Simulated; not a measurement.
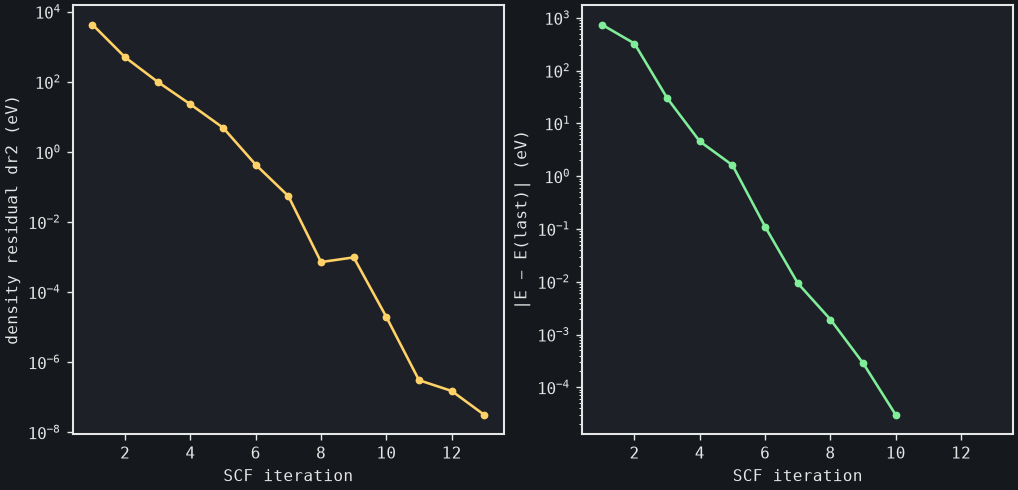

The plot shows the SCF iterations of a calculation: density residual dr2, distance of the Harris–Foulkes energy from its last value. Energy differences below 3 × 10⁻⁶ eV aren't drawn. The starting density is a sum of atomic densities corrected by a trained network.

LaGa2 (3 atoms in the cell), run with an electronic-structure code.

```
crystal:
  lattice:
    - [2.29259733, 0.0, 0.0]
    - [-1.14629866, 1.98544752, 0.0]
    - [0.0, 0.0, 2.36013565]
  atoms:
    - { symbol: La, position: [0.0, 0.0, 0.0] }
    - { symbol: Ga, position: [0.3333333333, 0.6666666667, 0.5] }
    - { symbol: Ga, position: [0.6666666667, 0.3333333333, 0.5] }
basis:
  ecutwfc: 420
kpoints:
  mp_grid: { grid: [12, 12, 10] }
hamiltonian:
  xc: pbe
scf:
  occupations: { method: gaussian, width: 0.1 }
  max_iter: 60
output:
  forces: true
  eigenvalues: true
  stress: true
```

Launched with:
```bash
dft run input.yaml --threads 2 --pin off --max-ram 5632MiB --backend cpu --events-out ev --progress --plain --runs-dir out
```

Was self-consistency reached?

Converged, in 13 iterations. The residual falls almost steadily, with no more than small rises or pauses. From the first spectrum the program read the system as a metal and chose the LDOS preconditioner.

Read the residual at the first and at the last step drawn.

It starts near 4 × 10³ and ends near 3 × 10⁻⁸ eV.

Is anything amiss with this input?

The input holds a fault (a lattice far too small). The SCF closed all the same, which doesn't make the results meaningful for the real system.

The run behind this (3 atoms in its input) needed 7.2 s on 2 threads of Arm Neoverse V1, with a peak memory of 0.33 GiB. The host was shared, and the program was a development build.
